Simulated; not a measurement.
**Scatterers in a linear Si chain**

Wanted: T(E), conductance and thermopower of the chain with each of a few defects.

Program: an electronic-structure code. Level of theory: DFT RPBE, plane waves, PAW; relaxation of a chain's period, in the first sound run; inputs show where later runs differ. Results are calculated unless marked as measured.

## Step 1: Set-up

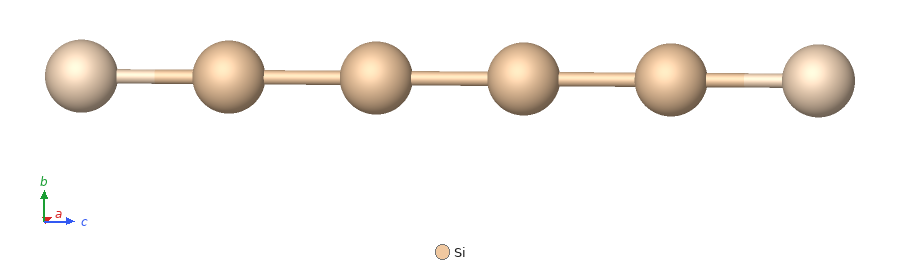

Start, viewed from the side, with the c axis across the page; silicon light orange. 1×1×3 cells are drawn. Some periodic images of atoms are drawn too.

The cell holds 1 atom: 1 Si. Its edges and angles: a = 7.500 Å, b = 7.500 Å, c = 2.065 Å, α = 90.0°, β = 90.0°, γ = 90.0°. Vacuum lies along a and b. The structure's axis is c.

Coordinates:

```cif
data_structure
_symmetry_space_group_name_H-M 'P 1'
_symmetry_Int_Tables_number 1
_cell_length_a 7.5000
_cell_length_b 7.5000
_cell_length_c 2.0646
_cell_angle_alpha 90.000
_cell_angle_beta 90.000
_cell_angle_gamma 90.000
_cell_volume 116.13
loop_
_atom_site_label
_atom_site_type_symbol
_atom_site_fract_x
_atom_site_fract_y
_atom_site_fract_z
_atom_site_occupancy
Si1 Si 0.50000 0.50000 0.00000 1
```

## Step 2: Relaxation of atoms and period

Band widths follow the bond lengths, so the chain is relaxed first. The atoms and the third cell vector are free; the box across stays fixed as vacuum. Moments are seeded so that a magnetic state can form if it lies lower. A Fermi-Dirac smearing is set since the result may be a metal. The pressure printed is a third of the stress's trace over the whole box, vacuum included; only the stress along the axis is relaxed.

Contents of input.yaml:

```yaml
crystal:
  lattice:
    - [7.5, 0.0, 0.0]
    - [0.0, 7.5, 0.0]
    - [0.0, 0.0, 2.0646]
  atoms:
    - { symbol: Si, position: [0.5, 0.5, 0.0], spin: 0.3 }
magnetization:
  spin_polarized: true
kpoints:
  mp_grid: { grid: [1, 1, 39] }
scf:
  occupations: { method: fermi_dirac, width: 0.05 }
hamiltonian:
  xc: rpbe
relax:
  cell: { fix: [a, b, alpha, beta, gamma] }
  max_steps: 60
```

Run with:

```bash
> dft run input.yaml --threads 4 --pin off --max-ram 8192MiB --backend cpu --events-out ev --progress --plain --runs-dir out
```

Numbers of over 12 decimals in the logs are rounded to 6 here.

What it wrote:

```text
Engine: dft, aarch64-unknown-linux-gnu
Pseudopotentials: kind: paw
Pseudopotential: Si, paw, valence charge 4, recommended cutoff 420 eV (normal), Si.paw
Functional definition: RPBE
  parameter kappa = 0.804
  parameter beta = 0.066725
  exchange = rpbe_x(kappa = kappa, mu = beta*pi^2/3)
  correlation = pbe_c(beta = beta)
Crystal: 1 atoms, lattice volume = 116.134 Å³
Basis set: ecut = 420 eV, 2279 PW (Γ), exchange–correlation on 108×108×30 points (8 copies of the dense FFT grid, shifted against one another)
Bands: 7, of which v1, the nominal top of the filled ones, is band 2 counted from 1 (1 counted from 0)
Symmetry: 16 space group operations
Space group: P4/mmm (ITA 123), of the structure as read, at distance tolerance 4.9e-5 Å
Magnetic group: BNS 123.339 (UNI 999), of the structure as read, at distance tolerance 4.9e-5 Å
k-points: 20 of 39
Non-local potential: Si, projectors of the file, l = 0: 2, l = 1: 2, l = 2: 2
PAW form: soft (Blöchl's): semilocal exchange-correlation on the pseudo side does not see the compensation charge
PAW frozen core: Si, regenerated for the run's functional, and the local potential with it (the file was generated under x = pbe(κ = 0.804, μ = 0.219515), c = pbe(β = 0.066725))
PAW one-centre angular grid: Si, 110 points (default); XC on 64 Gauss nodes
Initial density: superposition of atomic densities (neutral atoms: chi_scale 0, normalization atom)
Starting moments: Σ|m| = 0.3 μB on 1 of 1 site
Initial wavefunctions: pseudopotential atomic-orbital guess
Functional: x = rpbe, c = pbe(β = 0.066725)
SCF iter   1: F=—  HF=-637.088950 eV  |F-HF|=—  |Δ(HF+E_count)|=         —  Δρ=1.08e-2 (↑8.56e-3 ↓1.08e-2)  dr2=5.22e-1  dr2_m=4.86e-3  M=0.114 μB ∫|m|=0.114 μB  β_m=0.30  ethr=3.10e-3  ⟨swp⟩=6.4  Hψ=3093  notcnv=0
preconditioner: auto → LDOS  [metal: Δε(μ)=0.043 eV  Ē_g=8.889 eV  σ=0.050 eV  W_gap=0.21  n_scr=8 (ndim 8)  ℏωp=5.9 eV  f_vac=0.507  D(μ)=1.17/eV (n_scr^D=8)]
spin=Collinear: LDOS preconditioning applied to the charge; magnetization (m = ρ↑ − ρ↓) channel mixes plain (no charge-response kernel on spin).
SCF iter   2: F=—  HF=-636.981695 eV  |F-HF|=—  |Δ(HF+E_count)|=   1.07e-1  Δρ=7.26e-3 (↑5.50e-3 ↓7.26e-3)  dr2=2.36e-1  dr2_m=3.42e-3  M=0.085 μB ∫|m|=0.085 μB  β_m=0.30  ethr=3.10e-3  ⟨swp⟩=1.9  Hψ=712  notcnv=0  defer=19
preconditioner: auto → none  [insulator: Δε(μ)=0.111 eV  Ē_g=8.929 eV  σ=0.050 eV  W_gap=0.50  n_scr=8 (ndim 8)  ℏωp=6.0 eV  f_vac=0.525  D(μ)=0.92/eV (n_scr^D=8)  ε∞_Penn≈1.5]
SCF iter   3: F=—  HF=-636.895376 eV  |F-HF|=—  |Δ(HF+E_count)|=   8.63e-2  Δρ=2.12e-3 (↑2.12e-3 ↓1.79e-3)  dr2=6.23e-3  dr2_m=2.16e-3  M=0.065 μB ∫|m|=0.066 μB  β_m=0.30  ethr=3.10e-3  ⟨swp⟩=2.5  Hψ=525  notcnv=0  defer=19
SCF iter   4: F=—  HF=-636.901176 eV  |F-HF|=—  |Δ(HF+E_count)|=   5.80e-3  Δρ=1.41e-3 (↑1.03e-3 ↓1.41e-3)  dr2=2.07e-3  dr2_m=1.28e-3  M=0.055 μB ∫|m|=0.056 μB  β_m=0.30  ethr=1.56e-4  ⟨swp⟩=2.8  Hψ=512  notcnv=0  defer=20
SCF iter   5: F=—  HF=-636.903469 eV  |F-HF|=—  |Δ(HF+E_count)|=   2.29e-3  Δρ=8.62e-4 (↑8.62e-4 ↓8.32e-4)  dr2=1.48e-5  dr2_m=7.60e-4  M=0.048 μB ∫|m|=0.049 μB  β_m=0.30  ethr=5.19e-5  ⟨swp⟩=2.6  Hψ=506  notcnv=0  defer=20
SCF iter   6: F=—  HF=-636.904205 eV  |F-HF|=—  |Δ(HF+E_count)|=   7.36e-4  Δρ=6.64e-4 (↑6.64e-4 ↓6.50e-4)  dr2=4.27e-6  dr2_m=4.58e-4  M=0.042 μB ∫|m|=0.044 μB  β_m=0.30  ethr=3.70e-7  ⟨swp⟩=2.5  Hψ=450  notcnv=0  defer=20
SCF iter   7: F=—  HF=-636.904659 eV  |F-HF|=—  |Δ(HF+E_count)|=   4.54e-4  Δρ=5.16e-4 (↑5.13e-4 ↓5.16e-4)  dr2=2.04e-7  dr2_m=2.82e-4  M=0.038 μB ∫|m|=0.040 μB  β_m=0.30  ethr=1.07e-7  ⟨swp⟩=2.1  Hψ=399  notcnv=0  defer=20
Mixer restart at iter 7: flushing history
spin-set hold released at iteration 7 (site moments contracting): the magnetisation degrees of freedom join the quasi-Newton model from the next iteration; the mixer history was flushed
SCF iter   8: F=—  HF=-636.904934 eV  |F-HF|=—  |Δ(HF+E_count)|=   2.76e-4  Δρ=4.09e-4 (↑4.09e-4 ↓4.09e-4)  dr2=5.47e-8  dr2_m=1.78e-4  M=0.034 μB ∫|m|=0.036 μB  β_m=0.57  ethr=5.09e-9  ⟨swp⟩=2.8  Hψ=398  notcnv=0  defer=20
SCF iter   9: F=—  HF=-636.905457 eV  |F-HF|=—  |Δ(HF+E_count)|=   5.22e-4  Δρ=1.29e-4 (↑1.28e-4 ↓1.29e-4)  dr2=9.39e-9  dr2_m=1.76e-5  M=0.018 μB ∫|m|=0.020 μB  β_m=0.82  ethr=1.37e-9  ⟨swp⟩=4.1  Hψ=516  notcnv=0  defer=20
SCF iter  10: F=—  HF=-636.905615 eV  |F-HF|=—  |Δ(HF+E_count)|=   1.58e-4  Δρ=4.60e-5 (↑4.60e-5 ↓4.54e-5)  dr2=9.94e-8  dr2_m=2.21e-6  M=0.007 μB ∫|m|=0.008 μB  β_m=0.91  ethr=2.35e-10  ⟨swp⟩=4.8  Hψ=582  notcnv=0  defer=20
SCF iter  11: F=—  HF=-636.905635 eV  |F-HF|=—  |Δ(HF+E_count)|=   1.96e-5  Δρ=3.58e-6 (↑3.58e-6 ↓2.74e-6)  dr2=8.58e-8  dr2_m=3.60e-9  M=0.000 μB ∫|m|=0.000 μB  β_m=0.78  ethr=2.35e-10  ⟨swp⟩=6.4  Hψ=852  notcnv=0
SCF iter  12: F=—  HF=-636.905635 eV  |F-HF|=—  |Δ(HF+E_count)|=   8.71e-9  Δρ=9.28e-7 (↑7.12e-7 ↓9.28e-7)  dr2=2.48e-10  dr2_m=6.76e-10  M=0.000 μB ∫|m|=0.000 μB  β_m=0.88  ethr=2.35e-10  ⟨swp⟩=4.2  Hψ=658  notcnv=0
SCF iter  13: F=—  HF=-636.905635 eV  |F-HF|=—  |Δ(HF+E_count)|=   5.45e-9  Δρ=1.86e-7 (↑1.86e-7 ↓1.37e-7)  dr2=5.17e-12  dr2_m=2.72e-11  M=0.000 μB ∫|m|=0.000 μB  β_m=0.94  ethr=6.20e-12  ⟨swp⟩=3.2  Hψ=575  notcnv=0
SCF iter  14: F=-636.905635 eV  HF=-636.905635 eV  |F-HF|=2.05e-12  |Δ(HF+E_count)|=  1.89e-10  Δρ=2.18e-8 (↑2.06e-8 ↓2.18e-8)  dr2=3.49e-14  dr2_m=4.68e-13  M=0.000 μB ∫|m|=0.000 μB  ethr=1.00e-12  ⟨swp⟩=2.5  Hψ=501  notcnv=0
WARN: the starting moments were not kept: the SCF closed with an absolute magnetisation of 1.3e-6 μB, where they sum to 0.3 μB in size (1 site). That is at most 0.1 of that sum. Measured as dr2_m measures the in/out step, that magnetisation stands 3.0e-13 eV from none, at or under the dr2_threshold of 1.0e-7 eV: it is no larger than a step whose dr2_m would equal this threshold. The system may hold no moment; this SC [...]
SCF 1 converged in 14 iterations: F = -636.905635 eV  dr2 = 3.49e-14
  greatest PAW one-centre occupation: 0.640 electrons in one spin orbital (limit 2), on the Si atom at site 0 (counted from 0), in its partial waves of l = 0
relax step   1: F+E_penalty+E_count = -636.90563462 eV  Δ(F+E_penalty+E_count) = +0.000e0 eV  max|allowed force component| = 0.000e0 eV/Å  Δτ_max = 0.0000 Å  P = +1.216 GPa  Ω = 116.134 Å³  fix = [a, b, alpha, beta, gamma]  reactions: a +0.163, b +0.163 GPa  (14 SCF iters, dr2 threshold 1.00e-7 eV, accepted)
Crystal: 1 atoms, lattice volume = 118.810 Å³
Basis set: ecut = 420 eV, 2335 PW (Γ), exchange–correlation on 108×108×30 points (8 copies of the dense FFT grid, shifted against one another)
[...]
SCF 3 converged in 8 iterations: F = -637.005380 eV  dr2 = 2.95e-11
  greatest PAW one-centre occupation: 0.683 electrons in one spin orbital (limit 2), on the Si atom at site 0 (counted from 0), in its partial waves of l = 0
relax step   3: F+E_penalty+E_count = -637.00537999 eV  Δ(F+E_penalty+E_count) = -5.281e-2 eV  max|allowed force component| = 0.000e0 eV/Å  Δτ_max = 0.0000 Å  P = +0.222 GPa  Ω = 124.471 Å³  energy of the carried Pulay correction = -1.184e-4 eV  fix = [a, b, alpha, beta, gamma]  reactions: a +0.159, b +0.159 GPa  (8 SCF iters, dr2 threshold 1.00e-7 eV, accepted)
[...]
relax step   4: F+E_penalty+E_count = -637.00714404 eV  Δ(F+E_penalty+E_count) = -1.764e-3 eV  max|allowed force component| = 0.000e0 eV/Å  Δτ_max = 0.0000 Å  P = +0.167 GPa  Ω = 125.519 Å³  energy of the carried Pulay correction = -1.324e-4 eV  fix = [a, b, alpha, beta, gamma]  reactions: a +0.158, b +0.158 GPa  (8 SCF iters, dr2 threshold 1.00e-7 eV, accepted)
[...]
relax step   5: F+E_penalty+E_count = -637.00675094 eV  Δ(F+E_penalty+E_count) = +3.931e-4 eV  max|allowed force component| = 0.000e0 eV/Å  Δτ_max = 0.0000 Å  P = -0.017 GPa  Ω = 126.711 Å³  energy of the carried Pulay correction = -1.480e-4 eV  fix = [a, b, alpha, beta, gamma]  (8 SCF iters, dr2 threshold 8.66e-8 eV, rejected (line search))
[...]
relax step   6: F+E_penalty+E_count = -637.00745789 eV  Δ(F+E_penalty+E_count) = -3.138e-4 eV  max|allowed force component| = 0.000e0 eV/Å  Δτ_max = 0.0000 Å  P = +0.124 GPa  Ω = 125.921 Å³  energy of the carried Pulay correction = -1.377e-4 eV  fix = [a, b, alpha, beta, gamma]  reactions: a +0.158, b +0.158 GPa  (7 SCF iters, accepted)
[...]
relax step   7: F+E_penalty+E_count = -637.00747928 eV  Δ(F+E_penalty+E_count) = -2.139e-5 eV  max|allowed force component| = 0.000e0 eV/Å  Δτ_max = 0.0000 Å  P = +0.103 GPa  Ω = 126.064 Å³  energy of the carried Pulay correction = -1.396e-4 eV  fix = [a, b, alpha, beta, gamma]  reactions: a +0.158, b +0.158 GPa  (6 SCF iters, dr2 threshold 8.05e-9 eV, accepted)
Initial wavefunctions: pseudopotential atomic-orbital guess (no wavefunctions were taken with the density)
iter 1 solved again at ethr=1.74e-6 eV; its pass at ethr=3.10e-3 eV (dr2=6.98e-5 eV) is discarded
SCF iter   1: F=—  HF=-637.008055 eV  |F-HF|=—  |Δ(HF+E_count)|=         —  Δρ=2.60e-5 (↑2.60e-5 ↓2.60e-5)  dr2=2.99e-7  dr2_m=1.80e-12  M=-0.000 μB ∫|m|=0.000 μB  β_m=0.30  ethr=1.74e-6  ⟨swp⟩=2.7  Hψ=3778  notcnv=0
eigensolver tolerance schedule: the retry pair's looser diagonalisation over-reported the residual by 232.29 of it (diagonalisation noise at 0.15 of the residual, at the tolerance the schedule requests for it); recorded, not acted on — ethr = c·dr2/N_el stays at c = 1.0e-1
preconditioner: auto → none  [insulator: Δε(μ)=0.305 eV  Ē_g=9.357 eV  σ=0.050 eV  W_gap=0.76  n_scr=8 (ndim 8)  ℏωp=6.6 eV  f_vac=0.558  D(μ)=0.86/eV (n_scr^D=4)  ε∞_Penn≈1.5]
SCF iter   2: F=—  HF=-637.008056 eV  |F-HF|=—  |Δ(HF+E_count)|=   4.89e-7  Δρ=1.84e-5 (↑1.84e-5 ↓1.84e-5)  dr2=1.50e-7  dr2_m=1.36e-12  M=-0.000 μB ∫|m|=0.000 μB  β_m=0.65  ethr=7.48e-9  ⟨swp⟩=2.2  Hψ=356  notcnv=0
SCF iter   3: F=—  HF=-637.008057 eV  |F-HF|=—  |Δ(HF+E_count)|=   1.46e-6  Δρ=9.28e-7 (↑9.28e-7 ↓9.19e-7)  dr2=4.54e-9  dr2_m=2.11e-13  M=-0.000 μB ∫|m|=0.000 μB  β_m=0.51  ethr=3.74e-9  ⟨swp⟩=2.0  Hψ=366  notcnv=0
SCF iter   4: F=—  HF=-637.008057 eV  |F-HF|=—  |Δ(HF+E_count)|=  4.41e-11  Δρ=5.69e-7 (↑5.69e-7 ↓5.60e-7)  dr2=1.54e-9  dr2_m=1.78e-13  M=-0.000 μB ∫|m|=0.000 μB  β_m=0.76  ethr=1.13e-10  ⟨swp⟩=1.0  Hψ=280  notcnv=0
SCF iter   5: F=—  HF=-637.008057 eV  |F-HF|=—  |Δ(HF+E_count)|=  8.52e-10  Δρ=4.34e-8 (↑4.25e-8 ↓4.34e-8)  dr2=7.85e-12  dr2_m=5.28e-14  M=-0.000 μB ∫|m|=0.000 μB  β_m=0.88  ethr=3.84e-11  ⟨swp⟩=2.0  Hψ=358  notcnv=0
SCF iter   6: F=—  HF=-637.008058 eV  |F-HF|=—  |Δ(HF+E_count)|=   1.21e-6  Δρ=2.81e-8 (↑2.59e-8 ↓2.81e-8)  dr2=1.08e-11  dr2_m=1.47e-14  M=-0.000 μB ∫|m|=0.000 μB  β_m=0.88  ethr=1.00e-12  ⟨swp⟩=3.1  Hψ=456  notcnv=0
SCF iter   7: F=-637.008058 eV  HF=-637.008058 eV  |F-HF|=7.84e-11  |Δ(HF+E_count)|=  7.90e-11  Δρ=1.97e-8 (↑1.64e-8 ↓1.97e-8)  dr2=3.19e-12  dr2_m=9.51e-15  M=-0.000 μB ∫|m|=0.000 μB  ethr=1.00e-12  ⟨swp⟩=4.0  Hψ=950  notcnv=0
the starting moments were not kept: the SCF closed with an absolute magnetisation of 2.8e-7 μB, where they sum to 0.3 μB in size (1 site). That is at most 0.1 of that sum. Measured as dr2_m measures the in/out step, that magnetisation stands 9.9e-15 eV from none, at or under the dr2_threshold of 1.0e-11 eV: it is no larger than a step whose dr2_m would equal this threshold.
SCF 8 converged in 7 iterations: F = -637.008058 eV  dr2 = 3.19e-12
relax step   8: F+E_penalty+E_count = -637.00805836 eV  Δ(F+E_penalty+E_count) = -5.791e-4 eV  max|allowed force component| = 0.000e0 eV/Å  Δτ_max = 0.0000 Å  P = +0.110 GPa  Ω = 126.064 Å³  fix = [a, b, alpha, beta, gamma]  reactions: a +0.160, b +0.160 GPa  stress off target by 1.11e-2 GPa on what of the cell is left free  SCF on the basis re-selected at this cell (its energy is not comparable with the rows above)  (7 SCF iters)
basis re-selected at this cell: Δ(F+E_penalty+E_count) = -5.791e-4 eV, ΔP = +0.007 GPa vs the last step (what re-selecting the basis moved, of the pressure what is left beyond the Pulay correction that the steps carried, after the strain that the cell walked since its last selection, with what the two solves' SCF thresholds leave and, on support functions, any second-order correction that the steps lacked; it is no measure of the basis error at this ecutwfc). This SCF's stress stands 1.11e-2 GPa from its target on what of the cell is left free (relax.cell.stress_tol is 5.00e-2 GPa) and its largest allowed force component is 0.00e0 eV/Å (relax.f_tol is 1.00e-2 eV/Å): [rest of the remark cut]
SCF converged after 7 iterations
Magnetization: -0.0000 μB (2.0000 up, 2.0000 down)
Absolute magnetization: 0.0000 μB (∫|ρ↑−ρ↓|, with the PAW one-centre terms)
Spin contamination: 0.0000 ħ² per cell (⟨S²⟩ above its minimum at these occupations)
Per-site moments (μB) at R_I (Å): [(-7.547811655768863e-8, 0.924467)]
Free energy (F): -637.008058 eV
Harris-Foulkes:  -637.008058 eV  (|F-HF|=7.84e-11)
Internal energy: -637.000916 eV  (E = F + TS)
E sigma→0 (E₀):  -637.004487 eV
Entropy (-TS):   -0.007142 eV (-7.142 meV/atom)
Fermi energy:    -3.280561 eV
--- Per-component energies (eV) ---
  E_band       = -28.627860
  E_kinetic    = 36.773039
  E_local      = -171.485012  (includes V_loc(G=0)·N_el)
  E_nonlocal   = 25.848123
  E_hartree    = 62.726305
  E_xc         = -53.178094
  E_vxc        = -43.531612  (∫ρ·V_xc dr)
  E_paw        = -515.194575  (= ΣΔE_a)
  E_vpaw       = -1.685039  (= ΣTr[D̂ρ^β])
  E_aug_tail   = 0.000008  (compensation charges beyond the density's cutoff)
  E_ewald      = -22.466727
  E_core_change = -0.023983  (= ΣΔE_core)
  E_smearing   = -0.007142  (= −TS)
  E_closure    = -0.000000  (closes the sum)
  Σ components = -637.008058   (vs F -637.008058, Δ=0.00e0)
--- Forces (eV/Å), atoms counted from 1 ---
  atom   1  Si     0.00000000     0.00000000     0.00000000
  max |Σ_I F_I| component: 1.58e-30 eV/Å
--- Stress (GPa, compression-positive) ---
        0.159633       0.000000       0.000000
        0.000000       0.159633       0.000000
        0.000000       0.000000       0.011103
  P = ⅓ Tr σ = 0.1101 GPa (1.101 kbar)
--- Relaxed structure (7 steps of the walk, 6 accepted, 1 SCFs on fresh bases) ---
  F+E_penalty+E_count = -637.00805836 eV   max|allowed force component| = 0.000e0 eV/Å   (the final SCF, on the basis selected at the relaxed cell)
  cell:  # Å, volume = 126.0636 Å³
    - [7.5, 0.0, 0.0]
    - [0.0, 7.5, 0.0]
    - [0.0, 0.0, 2.241131]
  atoms:
    - { symbol: Si, position: [0.5, 0.5, 0.0] }
```

Wall time 5.8 s (4 threads of Arm Neoverse V2, shared host); peak memory 0.34 GiB; 21 s of CPU time.

Step by step:

```csv
step,energy less that of the first step (eV),largest force component (eV/Å),pressure (GPa),volume (Å³)
1,0.0000,0.0000,1.22,116.13
2,-0.0469,0.0000,0.92,118.81
3,-0.0997,0.0000,0.22,124.47
4,-0.1015,0.0000,0.17,125.52
5,-0.1011,0.0000,-0.02,126.71
6,-0.1018,0.0000,0.12,125.92
7,-0.1018,0.0000,0.10,126.06
8*,-0.1024,0.0000,0.11,126.06
```

Relaxation steps marked * repeat the geometry before them on a plane-wave basis chosen anew for their cell, so energy and pressure can jump there. Relaxation step 5 was tried and not accepted.

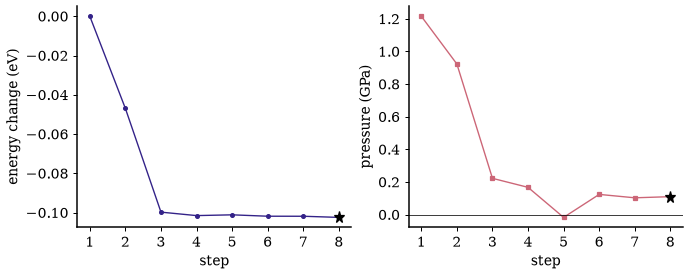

Energy and pressure along the relaxation. Stars mark steps on a basis chosen anew.

```csv
cell as run,before,after,change
c (Å),2.065,2.241,+8.6 %
```

The relaxed structure:

```cif
data_structure
_symmetry_space_group_name_H-M 'P 1'
_symmetry_Int_Tables_number 1
_cell_length_a 7.5000
_cell_length_b 7.5000
_cell_length_c 2.2411
_cell_angle_alpha 90.000
_cell_angle_beta 90.000
_cell_angle_gamma 90.000
_cell_volume 126.06
loop_
_atom_site_label
_atom_site_type_symbol
_atom_site_fract_x
_atom_site_fract_y
_atom_site_fract_z
_atom_site_occupancy
Si1 Si 0.50000 0.50000 0.00000 1
```

This step gave:

```
energy at zero smearing    : -637.0045 eV
cell length along the wire : 2.241 Å
```

The cell's length comes to 2.241 Å with no moment.

(Part 1 of 5 ends here.)

[Logs are printed without paths, hosts, clocks, repeated set-up lines and the standing remarks that a program may print on its own settings, such as how far it seeks lower states.]

[Hosts, paths, dates, database ids (printed as entryN), source tags and the programs' standing remarks are cut or masked in the printed files.]
